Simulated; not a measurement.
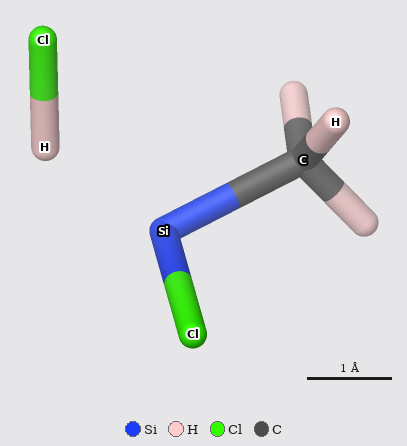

Fig. 1: The structure as given in the input (stick view, seen at a tilt). Bond lengths as drawn: Cl–H 1.52 Å, Cl–Si 2.09 Å, C–H 1.10 to 1.11 Å and C–Si 1.89 Å.

CH4Cl2Si: phonon calculation

CH4Cl2Si, computed with RKS PBE/6-31G*.

It belongs to a series of runs on one base structure; here: vibrations at the highest image of the band.

### Input file
```yaml
crystal:
  periodic: [false, false, false]
  atoms:
    - { symbol: Si, position_ang: [-0.544169, -0.093394, 0.402011] }
    - { symbol: H, position_ang: [0.946973, -0.152059, 1.289024] }
    - { symbol: Cl, position_ang: [2.267494, 0.263539, 0.663832] }
    - { symbol: C, position_ang: [-0.914736, 1.484934, -0.572746] }
    - { symbol: H, position_ang: [-1.99532, 1.532214, -0.802371] }
    - { symbol: H, position_ang: [-0.642076, 2.374418, 0.019502] }
    - { symbol: H, position_ang: [-0.365843, 1.504678, -1.529718] }
    - { symbol: Cl, position_ang: [-0.875423, -1.641129, -0.969632] }
basis:
  gaussian: { orbitals: "6-31G*" }
hamiltonian:
  xc: pbe
phonons: {}
```

Machine: 1 thread of Arm Neoverse V1, 24 GiB of memory available, shared host.

Command:
```bash
dft run input.yaml --threads 1 --pin off --max-ram 2048MiB --backend cpu --events-out ev --progress --plain --runs-dir out
```

### The program's output
```
Engine: dft, aarch64-unknown-linux-gnu
Functional definition: PBE
  parameter kappa = 0.804
  parameter beta = 0.06672455060314922
  exchange = pbe_x(kappa = kappa, mu = beta*pi^2/3)
  correlation = pbe_c(beta = beta)
1003 factors; their error is unknown
mean field evaluation 1: about -34002.0530 eV, gradient 5.0e1 eV
mean field evaluation 2: about -33991.5746 eV, gradient 7.3e1 eV
mean field evaluation 4: about -34007.7497 eV, gradient 8.4e0 eV
mean field evaluation 8: about -34008.0319 eV, gradient 2.3e-1 eV
mean field evaluation 16: about -34007.9691 eV, gradient 1.3e-4 eV
mean field -34007.96908586 eV, -1249.7698124761 hartree, gradient 2.9e-5 eV, S^2 0.000000; 0 other end points of the search recorded, 0 dependent functions left out
the calculation of the forces begins
reference -34007.96911572 eV, -1249.7698135733 hartree; 29, 29 occupied and 51, 51 virtual orbitals, 1003 factors
these checks for a lower state are left out or cut short: stability, starts, cluster_reference, orbital_swaps, neighbouring_geometries, increment
1003 factors; their error is unknown
mean field -34007.96910072 eV, -1249.7698130222 hartree, gradient 8.9e-7 eV, S^2 0.000000; 0 other end points of the search recorded, 0 dependent functions left out
[... from here on the field's lines of each further geometry are left out, up to the last ...]
the calculation of the forces begins
reference -34007.96910532 eV, -1249.7698131911 hartree; 29, 29 occupied and 51, 51 virtual orbitals, 1003 factors
these checks for a lower state are left out or cut short: stability, starts, cluster_reference, orbital_swaps, neighbouring_geometries, increment
1003 factors; their error is unknown
mean field -34007.96905377 eV, -1249.7698112968 hartree, gradient 2.5e-6 eV, S^2 0.000000; 0 other end points of the search recorded, 0 dependent functions left out
the calculation of the forces begins
reference -34007.96908363 eV, -1249.7698123941 hartree; 29, 29 occupied and 51, 51 virtual orbitals, 1003 factors
WARN: phonons: modes at or below zero, which the zero-point energy, F, S and C_V leave out: 1, the lowest at -279.49 cm⁻¹. A minimum has none, and a first-order saddle one
Total energy: -34007.96911572 eV, -1249.7698135733 hartree
Atom 0 at    -0.544169    -0.093394     0.402011 Å, force     0.014727    -0.012504     0.002181 eV/Å
Atom 1 at     0.946973    -0.152059     1.289024 Å, force    -0.010800    -0.001795    -0.007427 eV/Å
Atom 2 at     2.267494     0.263539     0.663832 Å, force     0.002653     0.002773     0.002046 eV/Å
Atom 3 at    -0.914736     1.484934    -0.572746 Å, force    -0.018140     0.027810    -0.005366 eV/Å
Atom 4 at    -1.995320     1.532214    -0.802371 Å, force     0.005746    -0.004889     0.001318 eV/Å
Atom 5 at    -0.642076     2.374418     0.019502 Å, force     0.002951    -0.005695    -0.000842 eV/Å
Atom 6 at    -0.365843     1.504678    -1.529718 Å, force     0.004935    -0.007245     0.003728 eV/Å
Atom 7 at    -0.875423    -1.641129    -0.969632 Å, force    -0.002071     0.001546     0.004362 eV/Å
Dipole moment:    -0.565743     0.337577    -0.004862 e Å
Vibrations: -279.49 72.24 113.15 124.14 211.63 457.23 576.68 610.74 669.07 754.69 824.01 1194.49 1264.89 1420.06 1422.51 2982.72 3067.06 3088.64 cm⁻¹, zero-point energy 1.168796 eV
```

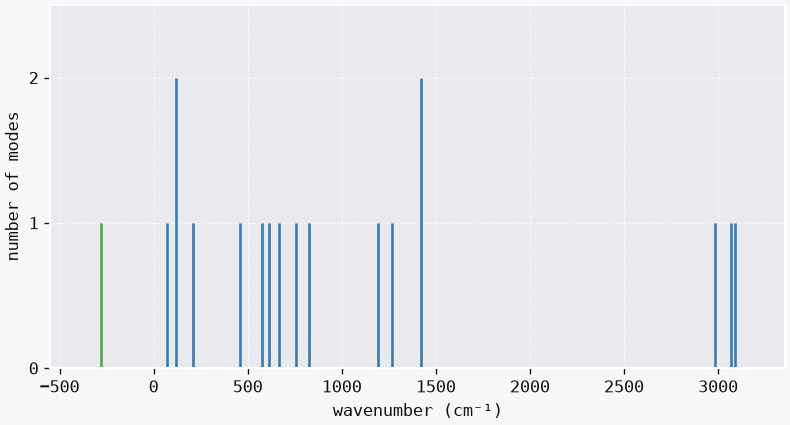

Fig. 2: Harmonic vibrational wavenumbers from the force constants; neighbouring modes closer than 15 cm⁻¹ are counted in one stick, and imaginary ones are drawn at negative wavenumbers. 18 modes from 279i to 3089 cm⁻¹, 1 imaginary beyond 8i (279i cm⁻¹): a first-order saddle point, if the geometry is stationary.

### Key numbers

| quantity | value |
| --- | --- |
| outcome | converged |
| total energy | −34007.9691 eV |
| mean-field energy | −34007.9691 eV |
| largest force (length of the vector) | 0.034 eV/Å |
| wall time | 82 s |
| peak memory | 0.12 GiB |
